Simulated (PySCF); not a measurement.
# A workflow on GaH5O (SMILES [H][Ga]([H])([H])<-[OH2])

Aim: an energy scan (AM05/3-21G), then an energy scan (B2PLYP/def2-SVP) of GaH5O. Input form: a Python script.

The calculation is run with PySCF 2.14.0.

## Step 1: The system as given

GaH5O: 7 atoms, total charge 0, spin state singlet. SMILES: `[H][Ga]([H])([H])<-[OH2]`. Geometry: a GFN2-xTB relaxation, a rough one for these elements and not checked as a minimum.

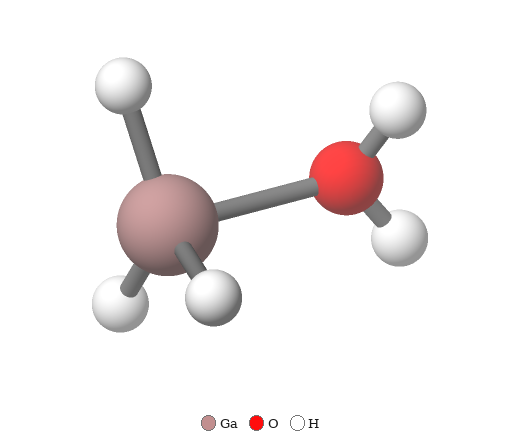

Viewed from a chosen angle; gallium pink, oxygen red, hydrogen white.

## Step 2: An energy scan at AM05/3-21G (Coulomb fitting set, max memory mb 1860) (run 1)

calc.py

```python
import numpy
from pyscf import gto, dft
from scipy.spatial.transform import Rotation

molecule = gto.Mole()
molecule.atom = '''
Ga       0.047560      -0.087380      -0.972750
O        0.001520      -0.008100       1.138710
H       -0.779060      -0.224860       1.664940
H        0.578250       0.583140       1.639190
H        1.591030      -0.048830      -1.083410
H       -0.733360       1.218160      -1.282850
H       -0.705940      -1.432130      -1.103840
'''
molecule.verbose = 3
molecule.basis = '3-21g'
molecule.max_memory = 1860
molecule.build()

x0 = molecule.atom_coords(unit='angstrom')
axis = x0[0] - x0[1]
r0 = -164.504  # dihedral 3-2-1-5 of the start, degrees
axis /= numpy.linalg.norm(axis)

scan, good = [], []
for r in [0, 40, 80, 120, 160, 200, 240, 280, 320]:
    xyz = x0.copy()
    xyz[[0, 4, 5, 6]] = Rotation.from_rotvec(axis * numpy.radians(r - r0)).apply(x0[[0, 4, 5, 6]] - x0[0]) + x0[0]
    molecule.set_geom_(xyz, unit='angstrom')
    mf = dft.RKS(molecule, xc='gga_x_am05,gga_c_am05')
    mf = mf.density_fit(auxbasis='def2-universal-jfit')
    mf.kernel()
    etot = mf.e_tot
    scan.append((r, etot))
    good.append(mf.converged)
    print('dihedral = %.1f deg   E = %.8f Eh   converged: %s' % (r, etot, good[-1]))

e0 = min(e for r, e in scan)
print('angle   E - Emin (kcal/mol)')
for r, e in scan:
    print('%6.3f %10.3f' % (r, (e - e0) * 627.5095))
```

On the command line:

```bash
$ OMP_NUM_THREADS=1 python calc.py
```

The program printed:

```text
converged SCF energy = -1989.76873696385
dihedral = 0.0 deg   E = -1989.76873696 Eh   converged: True
converged SCF energy = -1989.76865295063
dihedral = 40.0 deg   E = -1989.76865295 Eh   converged: True
converged SCF energy = -1989.76835321398
dihedral = 80.0 deg   E = -1989.76835321 Eh   converged: True
converged SCF energy = -1989.768283954
dihedral = 120.0 deg   E = -1989.76828395 Eh   converged: True
converged SCF energy = -1989.76862120213
dihedral = 160.0 deg   E = -1989.76862120 Eh   converged: True
converged SCF energy = -1989.76874963023
dihedral = 200.0 deg   E = -1989.76874963 Eh   converged: True
converged SCF energy = -1989.76836561745
dihedral = 240.0 deg   E = -1989.76836562 Eh   converged: True
converged SCF energy = -1989.76816178118
dihedral = 280.0 deg   E = -1989.76816178 Eh   converged: True
converged SCF energy = -1989.76845911059
dihedral = 320.0 deg   E = -1989.76845911 Eh   converged: True
angle   E - Emin (kcal/mol)
 0.000      0.008
40.000      0.061
80.000      0.249
120.000      0.292
160.000      0.081
200.000      0.000
240.000      0.241
280.000      0.369
320.000      0.182
```

It took 60 s on 1 thread of Intel Xeon at 2.50GHz (Skylake/Cascade Lake), shared host; peak memory 0.24 GiB.

The scan, from its lowest point:

```tsv
H3–O2–Ga1–H5 (°)	energy (kJ/mol)
0.000	0.0
40.000	0.3
80.000	1.0
120.000	1.2
160.000	0.3
200.000	0.0
240.000	1.0
280.000	1.5
320.000	0.8
```

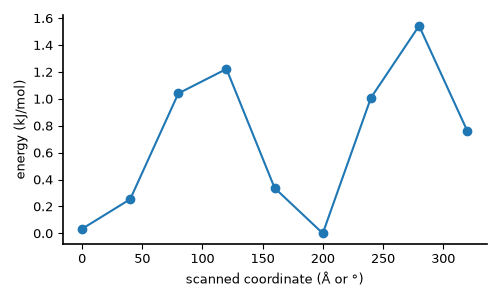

Energy along the scan.

## Step 3: An energy scan at B2PLYP/def2-SVP (sfX2C, density fitting, max memory mb 1860) (run 2)

calc.py

```python
import numpy
from pyscf import gto, dft, mp
from scipy.spatial.transform import Rotation

mol = gto.M(
    atom='''
Ga   0.047560  -0.087380  -0.972750
O    0.001520  -0.008100   1.138710
H   -0.779060  -0.224860   1.664940
H    0.578250   0.583140   1.639190
H    1.591030  -0.048830  -1.083410
H   -0.733360   1.218160  -1.282850
H   -0.705940  -1.432130  -1.103840
''',
    max_memory=1860,
    basis='def2-svp',
    verbose=3,
    charge=0,
)

x0 = mol.atom_coords(unit='angstrom')
axis = x0[0] - x0[1]
r0 = -164.504  # dihedral 3-2-1-5 of the start, degrees
axis /= numpy.linalg.norm(axis)

scan, good = [], []
for r in [0, 40, 80, 120, 160, 200, 240, 280, 320]:
    xyz = x0.copy()
    xyz[[0, 4, 5, 6]] = Rotation.from_rotvec(axis * numpy.radians(r - r0)).apply(x0[[0, 4, 5, 6]] - x0[0]) + x0[0]
    mol.set_geom_(xyz, unit='angstrom')
    mf = dft.RKS(mol)
    mf.xc = '0.53*HF + 0.47*B88, 0.73*LYP'
    mf = mf.sfx2c1e()
    mf = mf.density_fit()
    mf.kernel()
    pt = mp.MP2(mf, frozen=10).run()
    etot = mf.e_tot + 0.27 * pt.e_corr
    print('PT2 part  %.8f' % (0.27 * pt.e_corr))
    scan.append((r, etot))
    good.append(mf.converged)
    print('dihedral = %.1f deg   E = %.8f Eh   converged: %s' % (r, etot, good[-1]))

e0 = min(e for r, e in scan)
print('angle   E - Emin (kcal/mol)')
for r, e in scan:
    print('%6.3f %10.3f' % (r, (e - e0) * 627.5095))
```

On the command line:

```bash
$ OMP_NUM_THREADS=1 python calc.py
```

The program printed:

```text
converged SCF energy = -2017.26706710939
E(DFRMP2) = -2017.79450032813  E_corr = -0.527433218745349
E(SCS-DFRMP2) = -2017.77795255714  E_corr = -0.51088544774824
PT2 part  -0.14240697
dihedral = 0.0 deg   E = -2017.40947408 Eh   converged: True
converged SCF energy = -2017.26699904891
E(DFRMP2) = -2017.79441424783  E_corr = -0.52741519892193
E(SCS-DFRMP2) = -2017.77786718173  E_corr = -0.510868132824138
PT2 part  -0.14240210
dihedral = 40.0 deg   E = -2017.40940115 Eh   converged: True
converged SCF energy = -2017.26678096504
E(DFRMP2) = -2017.79418671576  E_corr = -0.527405750717273
E(SCS-DFRMP2) = -2017.77763912829  E_corr = -0.510858163243382
PT2 part  -0.14239955
dihedral = 80.0 deg   E = -2017.40918052 Eh   converged: True
converged SCF energy = -2017.26672594859
E(DFRMP2) = -2017.79416971515  E_corr = -0.527443766562027
E(SCS-DFRMP2) = -2017.77762126806  E_corr = -0.510895319470808
PT2 part  -0.14240982
dihedral = 120.0 deg   E = -2017.40913577 Eh   converged: True
converged SCF energy = -2017.26703744391
E(DFRMP2) = -2017.79453752223  E_corr = -0.527500078320274
E(SCS-DFRMP2) = -2017.77798442582  E_corr = -0.510946981916304
PT2 part  -0.14242502
dihedral = 160.0 deg   E = -2017.40946247 Eh   converged: True
converged SCF energy = -2017.26717720994
E(DFRMP2) = -2017.79469416782  E_corr = -0.527516957882828
E(SCS-DFRMP2) = -2017.77813862798  E_corr = -0.510961418042736
PT2 part  -0.14242958
dihedral = 200.0 deg   E = -2017.40960679 Eh   converged: True
converged SCF energy = -2017.26683336527
E(DFRMP2) = -2017.79432404529  E_corr = -0.527490680020594
E(SCS-DFRMP2) = -2017.77777298496  E_corr = -0.510939619696762
PT2 part  -0.14242248
dihedral = 240.0 deg   E = -2017.40925585 Eh   converged: True
converged SCF energy = -2017.26664312125
E(DFRMP2) = -2017.79409804398  E_corr = -0.527454922726344
E(SCS-DFRMP2) = -2017.77754900543  E_corr = -0.51090588418055
PT2 part  -0.14241283
dihedral = 280.0 deg   E = -2017.40905595 Eh   converged: True
converged SCF energy = -2017.26687585163
E(DFRMP2) = -2017.79431400714  E_corr = -0.527438155508289
E(SCS-DFRMP2) = -2017.77776434812  E_corr = -0.510888496493017
PT2 part  -0.14240830
dihedral = 320.0 deg   E = -2017.40928415 Eh   converged: True
angle   E - Emin (kcal/mol)
 0.000      0.083
40.000      0.129
80.000      0.267
120.000      0.296
160.000      0.091
200.000      0.000
240.000      0.220
280.000      0.346
320.000      0.202
```

It took 92 s on 1 thread of Intel Xeon at 2.50GHz (Skylake/Cascade Lake), shared host; peak memory 0.36 GiB.

The scan, from its lowest point:

```tsv
H3–O2–Ga1–H5 (°)	energy (kJ/mol)
0.000	0.3
40.000	0.5
80.000	1.1
120.000	1.2
160.000	0.4
200.000	0.0
240.000	0.9
280.000	1.4
320.000	0.8
```

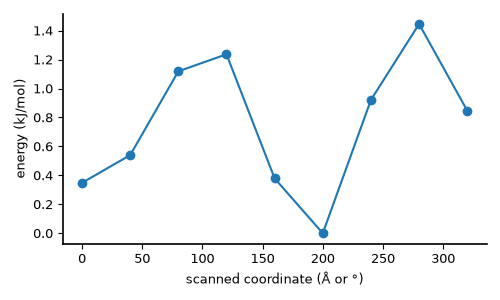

Energy along the scan.
